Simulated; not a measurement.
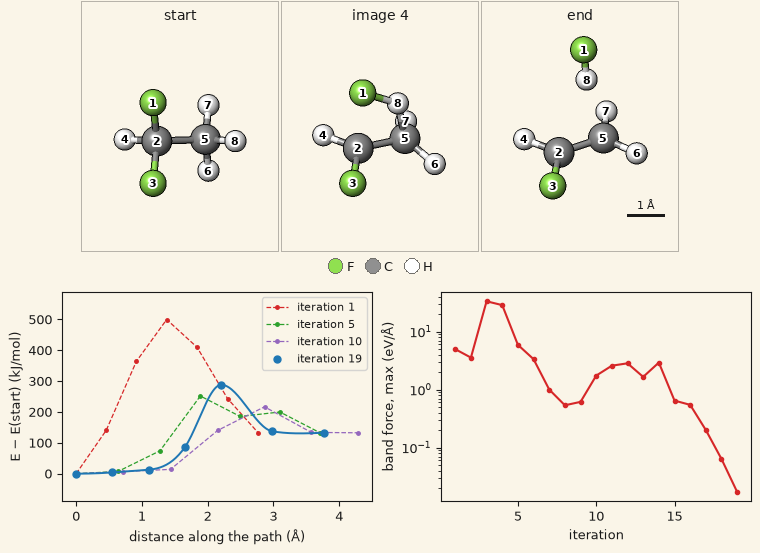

A nudged-elastic-band calculation for C2H4F2. Images are numbered from 0 (start) to 6 (end). The plot follows the band through its iterations. A ball-and-stick model, seen at a tilt.

Method: RKS PBE0-D4/def2-SVP. Settings: 5 movable images; climbing image.

### Did the band converge, and can the barrier be trusted?

The run is converged, with reservations. The band converged in 19 iterations. The largest component of the band force went from 5 to 0.017 eV/Å. The climbing image converged on the top of the path. Its curvatures weren't checked. The largest force component is 0.56 eV/Å at the start and 0.60 eV/Å at the end; unless such forces sit on atoms held in place, that end is no minimum, and the barrier measured from it can be far off. The first iteration put the highest image at 499.9 kJ/mol. The highest point, image 4, lies 288.2 kJ/mol above the start and 155.6 kJ/mol above the end; the end is at +132.7 kJ/mol relative to the start.

Cost: the run behind this (8 atoms in its input) took 4 min of wall time on 2 threads of Arm Neoverse N1. Launch command: `dft run in.yaml --threads 2 --pin off --events-out ev --progress --plain --max-ram 4352MiB`. The host was shared with other jobs. The program was a development build.
